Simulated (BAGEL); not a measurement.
**singlet C2H6BFN+ at 6 levels**

We compute a comparison of 6 runs (HF/STO-3G, HF/3-21G, B3LYP/6-31G*, B3LYP/def2-SVP, PBE0/def2-SVP, RI-MP2/def2-SVP) of singlet C2H6BFN+. 

Program for the calculation: BAGEL 1.2.2.

1 further run of the same task is left out (set aside as unsound or not needed).

## Step 1: The molecule

The species is C2H6BFN+ (11 atoms), meant as a singlet with charge +1. As SMILES of the parent species, `[CH2]N(C)BF`. The shape is that of a PBE0-D4/def2-TZVP optimisation. This is one conformer, not always the lowest. That shape belongs to the parent species and isn't relaxed for this state.

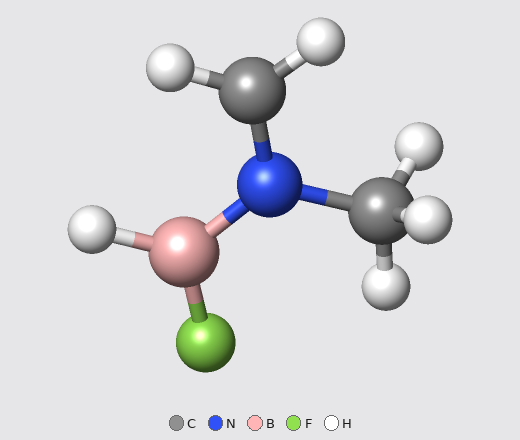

Viewed from a chosen angle; carbon grey, nitrogen blue, boron pink, fluorine green, hydrogen white.

## Step 2: The energy at HF/STO-3G (density fitting with cc-pvqz-jkfit) (run 1)

calc.json reads:

```json
{ "bagel": [

{
  "title": "molecule",
  "basis": "sto-3g",
  "df_basis": "cc-pvqz-jkfit",
  "angstrom": true,
  "geometry": [
    { "atom": "C", "xyz": [    0.701600,   -0.104700,    1.290600 ] },
    { "atom": "N", "xyz": [    0.130900,   -0.117000,    0.039400 ] },
    { "atom": "C", "xyz": [   -0.917500,    0.860900,   -0.196900 ] },
    { "atom": "B", "xyz": [    0.535300,   -1.024300,   -0.960300 ] },
    { "atom": "F", "xyz": [   -0.055300,   -0.989500,   -2.159600 ] },
    { "atom": "H", "xyz": [    1.484100,   -0.813100,    1.510600 ] },
    { "atom": "H", "xyz": [    0.353500,    0.610300,    2.019600 ] },
    { "atom": "H", "xyz": [   -1.295100,    0.759800,   -1.211800 ] },
    { "atom": "H", "xyz": [   -1.742000,    0.710000,    0.505000 ] },
    { "atom": "H", "xyz": [   -0.528600,    1.873800,   -0.062400 ] },
    { "atom": "H", "xyz": [    1.398600,   -1.823200,   -0.753800 ] }
  ]
},
{ "title": "hf", "charge": 1 },
{ "title": "print", "file": "orbitals.molden", "orbitals": true }

]}
```

Command:

```console
$ BAGEL_NUM_THREADS=1 BAGEL calc.json > calc.out
```

Output:

```text
* using 1 threads per process

  ===============================================================
  ===============================================================

  *** Geometry ***

  { "atom" : "C", "xyz" : [      1.325832,     -0.197854,      2.438881 ] },
  { "atom" : "N", "xyz" : [      0.247365,     -0.221098,      0.074455 ] },
  { "atom" : "C", "xyz" : [     -1.733824,      1.626865,     -0.372087 ] },
  { "atom" : "B", "xyz" : [      1.011570,     -1.935646,     -1.814704 ] },
  { "atom" : "F", "xyz" : [     -0.104502,     -1.869884,     -4.081053 ] },
  { "atom" : "H", "xyz" : [      2.804543,     -1.536536,      2.854620 ] },
  { "atom" : "H", "xyz" : [      0.668018,      1.153300,      3.816491 ] },
  { "atom" : "H", "xyz" : [     -2.447384,      1.435814,     -2.289970 ] },
  { "atom" : "H", "xyz" : [     -3.291903,      1.341706,      0.954312 ] },
  { "atom" : "H", "xyz" : [     -0.998909,      3.540969,     -0.117919 ] },
  { "atom" : "H", "xyz" : [      2.642971,     -3.445349,     -1.424476 ] },

  Number of auxiliary basis functions:      836

  Since a DF basis is specified, we compute 2- and 3-index integrals:
    o Being stored without compression. Storage requirement is 0.006 GB

  Number of basis functions:       31
  Number of electrons      :       39

    * METHOD: MOLECULE                             0.48

  *** RHF ***

  === Nuclear Repulsion ===
   166.4325230951

      * DIIS with orbital gradients will be used.

  === RHF iteration (sto-3g) ===
      0       -254.19200424          0.01897369           0.03
      1       -254.30906298          0.00586548           0.03
      2       -254.31879581          0.00120747           0.03
      3       -254.31935889          0.00028303           0.03
      4       -254.31938449          0.00009739           0.03
      5       -254.31938752          0.00003297           0.03
      6       -254.31938808          0.00001100           0.03
      7       -254.31938816          0.00000225           0.03
      8       -254.31938817          0.00000060           0.03
      9       -254.31938817          0.00000020           0.03
     10       -254.31938817          0.00000008           0.03
     11       -254.31938817          0.00000002           0.03
     12       -254.31938817          0.00000001           0.03
    * SCF iteration converged.

    * Permanent dipole moment:
           (   -0.475155,    -0.467464,    -1.986838) a.u.

    * METHOD: HF                                   0.43

    * METHOD: PRINT                                0.00

  ===============================================================
```

It took 1.2 s on 1 thread of Intel Xeon 6975P-C (Granite Rapids), shared host; peak memory 0.083 GiB.

## Step 3: A single-point energy at HF/3-21G (density fitting with cc-pvqz-jkfit) (run 2)

input.json reads:

```json
{ "bagel": [

{
  "title": "molecule",
  "basis": "3-21g",
  "df_basis": "cc-pvqz-jkfit",
  "angstrom": "true",
  "geometry": [
    { "atom": "C", "xyz": [    0.701600,   -0.104700,    1.290600 ] },
    { "atom": "N", "xyz": [    0.130900,   -0.117000,    0.039400 ] },
    { "atom": "C", "xyz": [   -0.917500,    0.860900,   -0.196900 ] },
    { "atom": "B", "xyz": [    0.535300,   -1.024300,   -0.960300 ] },
    { "atom": "F", "xyz": [   -0.055300,   -0.989500,   -2.159600 ] },
    { "atom": "H", "xyz": [    1.484100,   -0.813100,    1.510600 ] },
    { "atom": "H", "xyz": [    0.353500,    0.610300,    2.019600 ] },
    { "atom": "H", "xyz": [   -1.295100,    0.759800,   -1.211800 ] },
    { "atom": "H", "xyz": [   -1.742000,    0.710000,    0.505000 ] },
    { "atom": "H", "xyz": [   -0.528600,    1.873800,   -0.062400 ] },
    { "atom": "H", "xyz": [    1.398600,   -1.823200,   -0.753800 ] }
  ]
},
{
  "title": "hf",
  "charge": 1
},
{
  "title": "print",
  "file": "orbitals.molden",
  "orbitals": "true"
}

]}
```

Command:

```console
$ BAGEL_NUM_THREADS=1 BAGEL input.json > input.out
```

Output:

```text
* using 1 threads per process

  ===============================================================
  ===============================================================

  *** Geometry ***

  { "atom" : "C", "xyz" : [      1.325832,     -0.197854,      2.438881 ] },
  { "atom" : "N", "xyz" : [      0.247365,     -0.221098,      0.074455 ] },
  { "atom" : "C", "xyz" : [     -1.733824,      1.626865,     -0.372087 ] },
  { "atom" : "B", "xyz" : [      1.011570,     -1.935646,     -1.814704 ] },
  { "atom" : "F", "xyz" : [     -0.104502,     -1.869884,     -4.081053 ] },
  { "atom" : "H", "xyz" : [      2.804543,     -1.536536,      2.854620 ] },
  { "atom" : "H", "xyz" : [      0.668018,      1.153300,      3.816491 ] },
  { "atom" : "H", "xyz" : [     -2.447384,      1.435814,     -2.289970 ] },
  { "atom" : "H", "xyz" : [     -3.291903,      1.341706,      0.954312 ] },
  { "atom" : "H", "xyz" : [     -0.998909,      3.540969,     -0.117919 ] },
  { "atom" : "H", "xyz" : [      2.642971,     -3.445349,     -1.424476 ] },

  Number of auxiliary basis functions:      836

  Since a DF basis is specified, we compute 2- and 3-index integrals:
    o Being stored without compression. Storage requirement is 0.022 GB

  Number of basis functions:       57
  Number of electrons      :       39

    * METHOD: MOLECULE                             0.49

  *** RHF ***

  === Nuclear Repulsion ===
   166.4325230951

      * DIIS with orbital gradients will be used.

  === RHF iteration (3-21g) ===
      0       -256.06633187          0.02153529           0.06
      1       -256.17572899          0.01193409           0.05
      2       -256.20473686          0.00197716           0.05
      3       -256.20601045          0.00026345           0.05
      4       -256.20603729          0.00008299           0.05
      5       -256.20604051          0.00002142           0.06
      6       -256.20604077          0.00001067           0.06
      7       -256.20604082          0.00000383           0.06
      8       -256.20604083          0.00000152           0.06
      9       -256.20604083          0.00000052           0.06
     10       -256.20604083          0.00000017           0.06
     11       -256.20604083          0.00000005           0.06
     12       -256.20604083          0.00000002           0.06
     13       -256.20604083          0.00000001           0.06
    * SCF iteration converged.

    * Permanent dipole moment:
           (   -0.562125,    -0.626982,    -2.503314) a.u.

    * METHOD: HF                                   0.92

    * METHOD: PRINT                                0.00

  ===============================================================
```

Wall time 1.7 s (1 thread of Intel Xeon 6975P-C (Granite Rapids), shared host); peak memory 0.12 GiB.

Runs 3 to 5 aren't shown in full; the table further down has their settings and results.

## Step 4: The energy at RI-MP2/def2-SVP (density fitting with cc-pvqz-jkfit) (run 6)

calc.json reads:

```json
{ "bagel": [

{
  "title": "molecule",
  "basis": "svp",
  "df_basis": "cc-pvqz-jkfit",
  "angstrom": true,
  "geometry": [
    { "atom": "C", "xyz": [       0.701600,      -0.104700,       1.290600 ] },
    { "atom": "N", "xyz": [       0.130900,      -0.117000,       0.039400 ] },
    { "atom": "C", "xyz": [      -0.917500,       0.860900,      -0.196900 ] },
    { "atom": "B", "xyz": [       0.535300,      -1.024300,      -0.960300 ] },
    { "atom": "F", "xyz": [      -0.055300,      -0.989500,      -2.159600 ] },
    { "atom": "H", "xyz": [       1.484100,      -0.813100,       1.510600 ] },
    { "atom": "H", "xyz": [       0.353500,       0.610300,       2.019600 ] },
    { "atom": "H", "xyz": [      -1.295100,       0.759800,      -1.211800 ] },
    { "atom": "H", "xyz": [      -1.742000,       0.710000,       0.505000 ] },
    { "atom": "H", "xyz": [      -0.528600,       1.873800,      -0.062400 ] },
    { "atom": "H", "xyz": [       1.398600,      -1.823200,      -0.753800 ] }
  ]
},

{
  "title": "hf",
  "charge": 1
},

{
  "title": "mp2",
  "charge": 1,
  "ncore": 5
}

]}
```

Command:

```console
$ BAGEL_NUM_THREADS=1 BAGEL calc.json > calc.out
```

Output:

```text
* using 1 threads per process

  ===============================================================
  ===============================================================

  *** Geometry ***

  { "atom" : "C", "xyz" : [      1.325832,     -0.197854,      2.438881 ] },
  { "atom" : "N", "xyz" : [      0.247365,     -0.221098,      0.074455 ] },
  { "atom" : "C", "xyz" : [     -1.733824,      1.626865,     -0.372087 ] },
  { "atom" : "B", "xyz" : [      1.011570,     -1.935646,     -1.814704 ] },
  { "atom" : "F", "xyz" : [     -0.104502,     -1.869884,     -4.081053 ] },
  { "atom" : "H", "xyz" : [      2.804543,     -1.536536,      2.854620 ] },
  { "atom" : "H", "xyz" : [      0.668018,      1.153300,      3.816491 ] },
  { "atom" : "H", "xyz" : [     -2.447384,      1.435814,     -2.289970 ] },
  { "atom" : "H", "xyz" : [     -3.291903,      1.341706,      0.954312 ] },
  { "atom" : "H", "xyz" : [     -0.998909,      3.540969,     -0.117919 ] },
  { "atom" : "H", "xyz" : [      2.642971,     -3.445349,     -1.424476 ] },

  Number of auxiliary basis functions:      836

  Since a DF basis is specified, we compute 2- and 3-index integrals:
    o Being stored without compression. Storage requirement is 0.067 GB

  Number of basis functions:      100
  Number of electrons      :       39

    * METHOD: MOLECULE                             0.58

  *** RHF ***

  === Nuclear Repulsion ===
   166.4325230951

      * DIIS with orbital gradients will be used.

  === RHF iteration (svp) ===
      0       -257.22465643          0.01507477           0.12
      1       -257.36264488          0.00859451           0.13
      2       -257.40858317          0.00163802           0.11
      3       -257.41093950          0.00023371           0.11
      4       -257.41098409          0.00008752           0.11
      5       -257.41099109          0.00002714           0.11
      6       -257.41099219          0.00001705           0.11
      7       -257.41099252          0.00000530           0.11
      8       -257.41099259          0.00000173           0.11
      9       -257.41099260          0.00000071           0.12
     10       -257.41099260          0.00000027           0.17
     11       -257.41099260          0.00000009           0.12
     12       -257.41099260          0.00000003           0.11
     13       -257.41099260          0.00000001           0.11
     14       -257.41099260          0.00000000           0.12
    * SCF iteration converged.

    * Permanent dipole moment:
           (   -0.578804,    -0.586149,    -2.454560) a.u.

    * METHOD: HF                                   2.03

  *** RHF ***

  === Nuclear Repulsion ===
   166.4325230951

      * DIIS with orbital gradients will be used.

  === RHF iteration (svp) ===
      0       -257.41099260          0.00000000           0.11
    * SCF iteration converged.

    * Permanent dipole moment:
           (   -0.578804,    -0.586149,    -2.454560) a.u.

  === DF-MP2 calculation ===

    * freezing 5 orbitals
    * 3-index integral transformation done
    * assembly done

      MP2 correlation energy:   -0.6917725361      0.09

      MP2 total energy:       -258.1027651353

    * METHOD: MP2                                  0.34

  ===============================================================
```

Run time: 3.3 s. Hardware: 1 thread of Intel Xeon 6975P-C (Granite Rapids), shared host; peak memory 0.21 GiB.

## Step 5: All runs side by side

```tsv
run	level	frozen core orbitals	energy (Eh)	HOMO energy (eV)	LUMO energy (eV)	HOMO–LUMO gap (eV)	wall time
1	HF/STO-3G (density fitting with cc-pvqz-jkfit)	–	-254.319388	-17.58	-3.28	14.31	1.2 s
2	HF/3-21G (density fitting with cc-pvqz-jkfit)	–	-256.206041	-18.85	-5.19	13.66	1.7 s
3	B3LYP/6-31G* (density fitting with cc-pvqz-jkfit, spherical functions)	–	-259.044902	-15.18	-9.47	5.71	9.9 s
4	B3LYP/def2-SVP (density fitting with cc-pvqz-jkfit)	–	-258.852659	-15.27	-9.66	5.62	12 s
5	PBE0/def2-SVP (density fitting with cc-pvqz-jkfit)	–	-258.552639	-15.54	-9.45	6.09	12 s
6	RI-MP2/def2-SVP (density fitting with cc-pvqz-jkfit)	5	-258.102765	–	–	–	3.3 s
```

## Step 6: Summary of results

| quantity | value |
| --- | --- |
| run 6: total energy | -258.10277 Eh |
| run 6: correlation energy (5 core orbitals frozen) | -691.8 mEh |

What this shows: Over runs 1, 2, 3, 4, 5 the HOMO–LUMO gap runs from 5.62 eV (B3LYP/def2-SVP) to 14.31 eV (HF/STO-3G). The two ends differ in method and basis. Totals of different functionals can't be ranked against each other. In run 1 the basis is minimal, so the values are rough. All runs together took 40 s, the longest 12 s.
